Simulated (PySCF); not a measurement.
```tsv
atom	x (Å)	y (Å)	z (Å)
C	3.5734	1.0375	0.1298
C	2.5641	0.1217	-0.4804
C	2.0533	-0.9442	0.1163
C	1.0078	-1.8247	-0.4647
Si	-0.7048	-1.3767	0.2692
Si	-1.1779	0.8174	-0.2720
N	-2.6307	1.2554	0.5456
C	-3.8664	0.5196	0.4412
H	3.8410	0.7090	1.1317
H	4.4768	1.0751	-0.4798
H	3.1743	2.0508	0.1884
H	2.2471	0.3780	-1.4840
H	2.3685	-1.1971	1.1212
H	1.2379	-2.8686	-0.2521
H	0.9773	-1.7078	-1.5487
H	-0.6417	-1.6706	1.7108
H	-1.6469	-2.3807	-0.2660
H	-1.2393	1.0180	-1.7402
H	-0.2393	1.8269	0.2318
H	-2.8063	2.2412	0.6714
H	-4.4427	0.7883	-0.4524
H	-4.4899	0.7026	1.3193
H	-3.6402	-0.5441	0.3927
```

Geometry: GFN2-xTB.

Level of theory: PBE0/pcSseg-1, SCF density, gas phase, non-relativistic (PySCF).

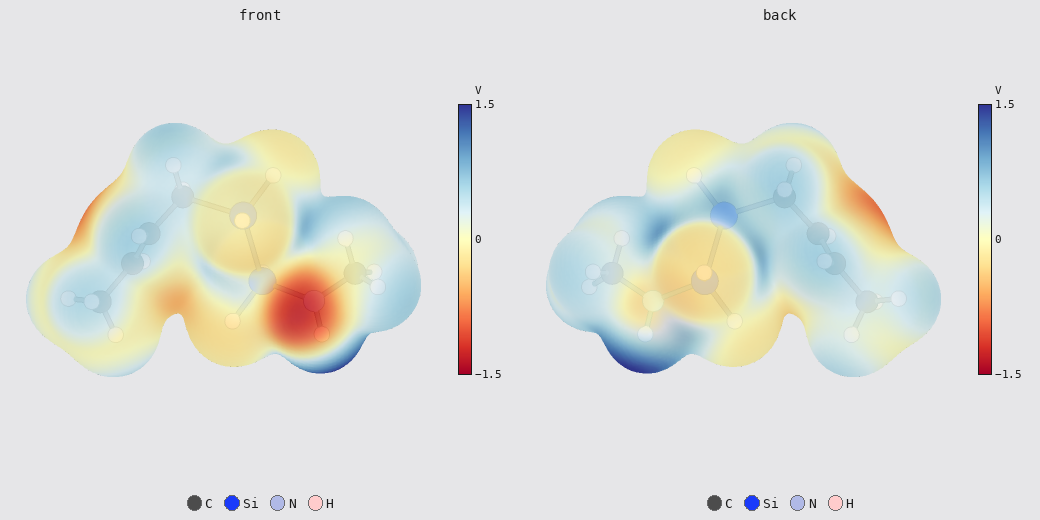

C₅H₁₅NSi₂. The molecular electrostatic potential painted on the density surface at 0.002 e/bohr³, seen from the front and from behind; the colour scale runs from red (negative) to blue (positive).

Which sites attract a positive test charge, and which a negative one?

A positive charge is drawn to the negative regions and a negative charge to the positive ones. The most negative region (about −1.2 V, or −28 kcal/mol for a unit charge) lies over N7, the most positive (about +1.4 V, or +32 kcal/mol for a unit charge) over H20. N7 is a likely acceptor of a hydrogen bond.

The PBE0/pcSseg-1 NMR shielding run behind this (23 atoms in its input) needed 1.7 min of wall time on one thread of Arm Neoverse N1, with a peak memory of 1.1 GiB. The host was shared with other jobs.
